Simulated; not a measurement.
# MoSe: energy against volume

The task, for MoSe: follow energy and moments against volume.

Program: an electronic-structure code. Level of theory: DFT PBE+U, scalar-relativistic, plane waves, PAW. These are calculated values, not measurements.

8 further runs of the same task are left out: 8 that didn't finish. Runs told in other sessions of the task aren't counted.

### 1 The starting structure

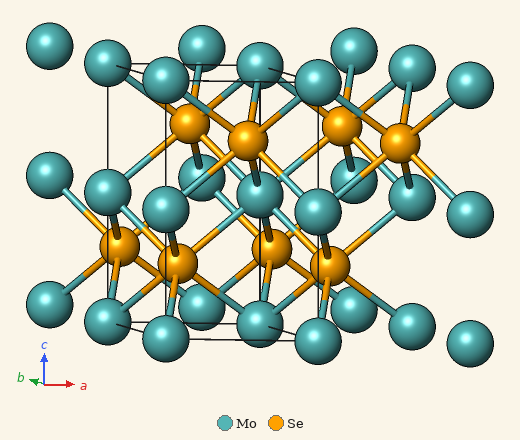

The starting structure, seen slightly off an axis (molybdenum teal, selenium orange). 2×2×1 cells are drawn. Atoms on the faces are drawn again on the opposite ones.

Structure file:

```xyz
4
Lattice="4.0210 0.0000 0.0000 -2.0105 3.4823 0.0000 0.0000 0.0000 6.8158" Properties=species:S:1:pos:R:3 pbc="T T T"
Mo    0.0000    0.0000    0.0000
Mo    0.0000    0.0000    3.4079
Se    0.0000    2.3215    1.7039
Se    2.0105    1.1608    5.1118
```

This cell was relaxed beforehand with the same method: volume 23.86 Å³/atom, gap on the mesh none (metal), site moments up to 3.4 μB.

The structure is invented: a known structure type filled with these elements, not a reported compound.

### 2 V/V0 = 0.86, start: ferromagnetic

Input file input.yaml:

```yaml
crystal:
  lattice:
    - [3.8238578513, 0.0, 0.0]
    - [-1.9119289257, 3.3115580397, 0.0]
    - [0.0, 0.0, 6.481580926]
  atoms:
    - { symbol: Mo, position: [0.0, 0.0, 0.0], spin: 2.0 }
    - { symbol: Mo, position: [0.0, 0.0, 0.5], spin: 2.0 }
    - { symbol: Se, position: [0.3333333333, 0.6666666667, 0.25] }
    - { symbol: Se, position: [0.6666666667, 0.3333333333, 0.75] }
basis:
  ecutwfc: 420
kpoints:
  mp_grid: { grid: [12, 12, 6] }
hamiltonian:
  xc: pbe
  hubbard: { sites: [{ species: Mo, l: d, u_eff: 4.38 }] }
scf:
  occupations: { method: gaussian, width: 0.1 }
output:
  forces: true
  stress: true
  eigenvalues: true
  populations: true
magnetization:
  spin_polarized: true
```

Started as:

```sh
dft run input.yaml --threads 1 --pin off --max-ram 2560MiB --backend cpu --events-out ev --progress --plain --runs-dir out
```

Output:

```text
Warning: RAYON_NUM_THREADS=1 ignored (pool sized by the plan → 1); use --threads N
Mo: projections on atomic orbitals take those of the free atom [Ar 3d10] 4s2 4p6 4d5 5s1, of charge +0.00 (hamiltonian.pseudopotentials.projection_atoms); the dataset's partial waves leave at most 6.0e-6 of an orbital's norm unspanned inside its sphere
Se: projections on atomic orbitals take those of the free atom [Ar] 3d10 4s2 4p4, of charge +0.00 (hamiltonian.pseudopotentials.projection_atoms); the dataset's partial waves leave at most 2.3e-6 of an orbital's norm unspanned inside its sphere
Engine: dft, x86_64-unknown-linux-gnu
Pseudopotentials: kind: paw
Pseudopotential: Mo, paw, valence charge 14, recommended cutoff 420 eV (normal), Mo.paw
Pseudopotential: Se, paw, valence charge 16, recommended cutoff 420 eV (normal), Se.paw
Functional definition: PBE
  parameter kappa = 0.804
  parameter beta = 0.06672455060314922
  exchange = pbe_x(kappa = kappa, mu = beta*pi^2/3)
  correlation = pbe_c(beta = beta)
Crystal: 4 atoms, lattice volume = 82.076 Å³
Basis set: ecut = 420 eV, 1629 PW (Γ), exchange–correlation on 54×54×90 points (8 copies of the dense FFT grid, shifted against one another)
Bands: 39, of which v1, the nominal top of the filled ones, is band 30 counted from 1 (29 counted from 0)
Symmetry: 24 space group operations
Space group: P63/mmc (ITA 194), of the structure as read, at distance tolerance 4.3e-5 Å
Magnetic group: BNS 194.263 (UNI 1493), of the structure as read, at distance tolerance 4.3e-5 Å
k-points: 76 of 864
Non-local potential: Mo, projectors of the file, l = 0: 3, l = 1: 2, l = 2: 2, l = 3: 1
Non-local potential: Se, projectors of the file, l = 0: 2, l = 1: 2, l = 2: 3, l = 3: 1
PAW form: soft (Blöchl's): semilocal exchange-correlation on the pseudo side does not see the compensation charge
PAW one-centre angular grid: Mo, 590 points (default); XC on 64 Gauss nodes
PAW one-centre angular grid: Se, 590 points (default); XC on 64 Gauss nodes
Initial density: superposition of atomic densities (chi_scale 0.1, normalization cell)
Starting moments: Σ|m| = 4 μB on 2 of 4 sites
Initial wavefunctions: pseudopotential atomic-orbital guess
Functional: x = pbe(κ = 0.804, μ = 0.2195149727645171), c = pbe(β = 0.06672455060314922)
SCF iter   1: F=—  HF=-20840.544499 eV  |F-HF|=—  |Δ(HF+E_count)|=         —  Δρ=3.89e-2 (↑3.43e-2 ↓3.89e-2)  dr2=2.58e0  dr2_m=6.20e-1  M=5.795 μB ∫|m|=5.900 μB  β_m=1.00  ethr=3.10e-3  ⟨swp⟩=5.5  Hψ=20921  notcnv=0
preconditioner: auto → Kerker (q_TF=auto, 2.589 Å⁻¹)  [metal: Δε(μ)=0.005 eV  Ē_g=8.480 eV  σ=0.100 eV  W_gap=0.03  n_scr=22 (ndim 8)  ℏωp=20.1 eV  f_vac=0.000  D(μ)=3.48/eV (n_scr^D=34)]
spin=Collinear: Kerker preconditioning applied to the charge; magnetization (m = ρ↑ − ρ↓) channel mixes plain (no charge-response kernel on spin).
SCF iter   2: F=—  HF=-20841.749792 eV  |F-HF|=—  |Δ(HF+E_count)|=    1.21e0  Δρ=2.34e-2 (↑1.29e-2 ↓2.34e-2)  dr2=9.90e-1  dr2_m=9.94e-2  M=6.602 μB ∫|m|=6.875 μB  β_m=1.00  ethr=3.10e-3  ⟨swp⟩=2.0  Hψ=9346  notcnv=0  defer=292
SCF iter   3: F=—  HF=-20842.064408 eV  |F-HF|=—  |Δ(HF+E_count)|=   3.15e-1  Δρ=8.91e-3 (↑8.83e-3 ↓8.91e-3)  dr2=7.06e-2  dr2_m=3.77e-2  M=6.932 μB ∫|m|=7.347 μB  β_m=1.00  ethr=1.65e-3  ⟨swp⟩=2.4  Hψ=9498  notcnv=0  defer=291
SCF iter   4: F=—  HF=-20842.349418 eV  |F-HF|=—  |Δ(HF+E_count)|=   2.85e-1  Δρ=5.61e-3 (↑5.61e-3 ↓3.77e-3)  dr2=2.86e-2  dr2_m=9.79e-3  M=7.162 μB ∫|m|=7.615 μB  β_m=1.00  ethr=1.18e-4  ⟨swp⟩=2.4  Hψ=9297  notcnv=0  defer=283
SCF iter   5: F=—  HF=-20842.524798 eV  |F-HF|=—  |Δ(HF+E_count)|=   1.75e-1  Δρ=2.78e-3 (↑2.78e-3 ↓2.35e-3)  dr2=8.44e-3  dr2_m=2.74e-3  M=7.304 μB ∫|m|=7.777 μB  β_m=1.00  ethr=4.77e-5  ⟨swp⟩=2.5  Hψ=8987  notcnv=0  defer=284
SCF iter   6: F=—  HF=-20842.632660 eV  |F-HF|=—  |Δ(HF+E_count)|=   1.08e-1  Δρ=1.76e-3 (↑1.76e-3 ↓1.60e-3)  dr2=2.94e-3  dr2_m=1.29e-3  M=7.395 μB ∫|m|=7.890 μB  β_m=0.30  ethr=1.41e-5  ⟨swp⟩=2.0  Hψ=10057  notcnv=0  defer=310
Mixer restart at iter 6: flushing history
spin-set hold released at iteration 6 (site moments contracting): the magnetisation degrees of freedom join the quasi-Newton model from the next iteration; the mixer history was flushed
SCF iter   7: F=—  HF=-20842.698889 eV  |F-HF|=—  |Δ(HF+E_count)|=   6.62e-2  Δρ=2.56e-3 (↑2.56e-3 ↓2.36e-3)  dr2=4.36e-3  dr2_m=3.24e-3  M=7.490 μB ∫|m|=7.984 μB  β_m=0.57  ethr=4.90e-6  ⟨swp⟩=1.7  Hψ=6280  notcnv=0  defer=308
SCF iter   8: F=—  HF=-20842.844124 eV  |F-HF|=—  |Δ(HF+E_count)|=   1.45e-1  Δρ=3.77e-3 (↑3.67e-3 ↓3.77e-3)  dr2=9.82e-3  dr2_m=7.43e-3  M=7.897 μB ∫|m|=8.373 μB  β_m=0.42  ethr=4.90e-6  ⟨swp⟩=2.1  Hψ=10960  notcnv=0  defer=307
SCF iter   9: F=—  HF=-20842.890961 eV  |F-HF|=—  |Δ(HF+E_count)|=   4.68e-2  Δρ=9.79e-4 (↑7.45e-4 ↓9.79e-4)  dr2=1.01e-3  dr2_m=3.54e-4  M=8.000 μB ∫|m|=8.529 μB  β_m=0.62  ethr=4.90e-6  ⟨swp⟩=2.2  Hψ=11574  notcnv=0  defer=287
SCF iter  10: F=—  HF=-20842.891439 eV  |F-HF|=—  |Δ(HF+E_count)|=   4.78e-4  Δρ=5.97e-4 (↑5.07e-4 ↓5.97e-4)  dr2=2.74e-4  dr2_m=1.63e-4  M=8.000 μB ∫|m|=8.541 μB  β_m=0.81  ethr=1.69e-6  ⟨swp⟩=2.0  Hψ=10060  notcnv=0  defer=280
SCF iter  11: F=—  HF=-20842.891190 eV  |F-HF|=—  |Δ(HF+E_count)|=   2.49e-4  Δρ=5.73e-4 (↑5.17e-4 ↓5.73e-4)  dr2=2.95e-4  dr2_m=1.56e-4  M=7.998 μB ∫|m|=8.532 μB  β_m=0.67  ethr=4.56e-7  ⟨swp⟩=2.0  Hψ=9902  notcnv=0  defer=280
SCF iter  12: F=—  HF=-20842.891858 eV  |F-HF|=—  |Δ(HF+E_count)|=   6.68e-4  Δρ=1.69e-4 (↑1.48e-4 ↓1.69e-4)  dr2=3.02e-5  dr2_m=1.30e-5  M=7.999 μB ∫|m|=8.541 μB  β_m=0.83  ethr=4.56e-7  ⟨swp⟩=2.1  Hψ=8531  notcnv=0  defer=277
SCF iter  13: F=—  HF=-20842.891920 eV  |F-HF|=—  |Δ(HF+E_count)|=   6.21e-5  Δρ=1.17e-5 (↑1.17e-5 ↓1.04e-5)  dr2=5.02e-7  dr2_m=2.01e-8  M=7.999 μB ∫|m|=8.544 μB  β_m=0.90  ethr=5.03e-8  ⟨swp⟩=2.0  Hψ=8625  notcnv=0  defer=283
SCF iter  14: F=—  HF=-20842.891920 eV  |F-HF|=—  |Δ(HF+E_count)|=   2.08e-7  Δρ=9.82e-6 (↑9.47e-6 ↓9.82e-6)  dr2=9.86e-8  dr2_m=5.18e-8  M=7.999 μB ∫|m|=8.544 μB  β_m=0.95  ethr=1.67e-10  ⟨swp⟩=6.8  Hψ=26024  notcnv=0
SCF iter  15: F=-20842.891920 eV  HF=-20842.891920 eV  |F-HF|=3.66e-8  |Δ(HF+E_count)|=   1.65e-7  Δρ=4.28e-6 (↑4.11e-6 ↓4.28e-6)  dr2=1.42e-8  dr2_m=9.71e-9  M=7.999 μB ∫|m|=8.544 μB  ethr=1.64e-10  ⟨swp⟩=4.6  Hψ=19614  notcnv=0
SCF 1 converged in 15 iterations: F = -20842.891920 eV  dr2 = 1.42e-8
the search or the solves at the SCF's close seem to have found levels that the self-consistency loop had missed (the run counts 1). By its estimate they hold under 1e-12 electrons; where the run keeps them, the occupations were computed again with them
SCF converged after 15 iterations
Magnetization: 7.9995 μB (33.9997 up, 26.0003 down)
Absolute magnetization: 8.5194 μB (∫|ρ↑−ρ↓|, with the PAW one-centre terms)
Spin contamination: 0.2298 ħ² per cell (⟨S²⟩ above its minimum at these occupations)
Per-site moments (μB) at R_I (Å): [(3.179268266351449, 1.1296509380563355), (3.1792682663514484, 1.1296509380563358), (-0.10897671880753028, 1.1296509380563358), (-0.1089767188075302, 1.1296509380563355)]
Free energy (F): -20842.891920 eV
Harris-Foulkes:  -20842.891920 eV  (|F-HF|=3.66e-8)
Internal energy: -20842.888414 eV  (E = F + TS)
E sigma→0 (E₀):  -20842.890167 eV
Entropy (-TS):   -0.003506 eV (-0.877 meV/atom)
Fermi energy:    14.280796 eV
--- Per-component energies (eV) ---
  E_band       = -927.611221
  E_kinetic    = 1130.604782
  E_local      = -6496.581332  (includes V_loc(G=0)·N_el)
  E_nonlocal   = -893.683999
  E_hartree    = 2929.523349
  E_xc         = -576.938038
  E_vxc        = -656.274811  (∫ρ·V_xc dr)
  E_hubbard    = 3.554059  (on-site DFT+U / exact-exchange correction)
  E_vhub       = -14.710942  (the Hubbard potential's part of the band-sum identity)
  E_paw        = -10230.232114  (= ΣΔE_a)
  E_vpaw       = 143.985071  (= ΣTr[D̂ρ^β])
  E_aug_tail   = -0.001104  (compensation charges beyond the density's cutoff)
  E_ewald      = -6709.134017
  E_smearing   = -0.003506  (= −TS)
  E_closure    = 0.000000  (closes the sum)
  Σ components = -20842.891920   (vs F -20842.891920, Δ=0.00e0)
--- Forces (eV/Å), atoms counted from 1 ---
  atom   1  Mo     0.00000000     0.00000000     0.00000000
  atom   2  Mo    -0.00000000     0.00000000    -0.00000000
  atom   3  Se    -0.00000000     0.00000000     0.00000000
  atom   4  Se     0.00000000    -0.00000000     0.00000000
  max |Σ_I F_I| component: 2.31e-18 eV/Å
--- Stress (GPa, compression-positive) ---
       13.707435      -0.000000       0.000000
       -0.000000      13.707435       0.000000
        0.000000       0.000000      15.883359
  P = ⅓ Tr σ = 14.4327 GPa (144.327 kbar)
--- Band table (eV; the first three rows and the last of 152) ---
  k-point 0 ↑: bands = ["-47.9120", "-47.9077", "-34.4142", "-34.4142", "-34.4135", "-34.4135", "-34.4091", "-34.4091", "-34.4088", "-34.4088", "-34.4083", "-34.4076", "-22.3177", "-22.1577", "-22.1577", "-22.1369", "-22.1369", "-22.1087", "-1.0072", "0.1939", "6.2013", "8.0319", "8.0987", "8.0987", "9.5754", "9.5754", "9.8887", "9.8887", "11.7036", "11.7036", "11.7489", "12.0054", "12.0054", "13.0593", "15.1299", "16.3485", "16.3979", "16.3979", "20.0241"]
  k-point 1 ↑: bands = ["-47.9107", "-47.9066", "-34.4141", "-34.4141", "-34.4135", "-34.4135", "-34.4091", "-34.4091", "-34.4089", "-34.4089", "-34.4082", "-34.4076", "-22.3051", "-22.1564", "-22.1564", "-22.1383", "-22.1383", "-22.1239", "-0.9410", "0.0921", "6.3950", "8.0629", "8.1839", "8.1839", "9.6472", "9.6472", "9.7101", "9.7101", "11.1507", "11.1507", "11.3741", "12.5896", "12.7248", "12.7248", "15.6891", "16.1637", "16.1637", "16.7398", "20.2594"]
  k-point 2 ↑: bands = ["-47.9077", "-47.9050", "-34.4140", "-34.4140", "-34.4136", "-34.4136", "-34.4091", "-34.4091", "-34.4089", "-34.4089", "-34.4081", "-34.4078", "-22.2695", "-22.1646", "-22.1526", "-22.1526", "-22.1422", "-22.1422", "-0.7529", "-0.1643", "6.9157", "8.0006", "8.4321", "8.4321", "9.2866", "9.2866", "9.8574", "9.8574", "10.6210", "10.6210", "10.8943", "11.7217", "13.6785", "13.6785", "15.5311", "15.5311", "16.8002", "17.3922", "20.6759"]
  k-point 75 ↓: bands = ["-45.6236", "-45.6236", "-34.4287", "-34.4287", "-34.4286", "-34.4286", "-34.4268", "-34.4268", "-34.4254", "-34.4254", "-34.4253", "-34.4253", "-19.6706", "-19.6706", "-19.6367", "-19.6367", "-19.6357", "-19.6357", "0.3189", "0.3189", "8.8769", "8.8769", "9.1311", "9.1311", "10.0978", "10.0978", "16.1559", "16.1559", "17.1417", "17.1417", "17.3354", "17.3354", "17.8441", "17.8441", "19.4136", "19.4136", "20.0043", "20.0043", "20.1949"]
Occupation matrices written to <dir>
--- Löwdin populations: 4 sites ---
  site symbol       q [e]    m [muB]
     0     Mo     13.4838     4.1242
     1     Mo     13.4838     4.1242
     2     Se     16.4201    -0.1856
     3     Se     16.4201    -0.1856
  spilling = 0.003203 (of n_electrons = 60.000000)
```

It took 31 s on 1 thread of Intel Xeon Platinum 8488C (Sapphire Rapids), shared host; peak memory 0.79 GiB.

Result: -5210.7225 eV/atom at zero smearing, pressure 14.43 GPa and no gap on the mesh. Site moments in spheres: Mo +3.18 (×2), Se -0.11 (×2) μB; cell moment 8.00 μB. The log warns that the count of filled bands differs between k-points.

(Continued in part 2 of 4.)
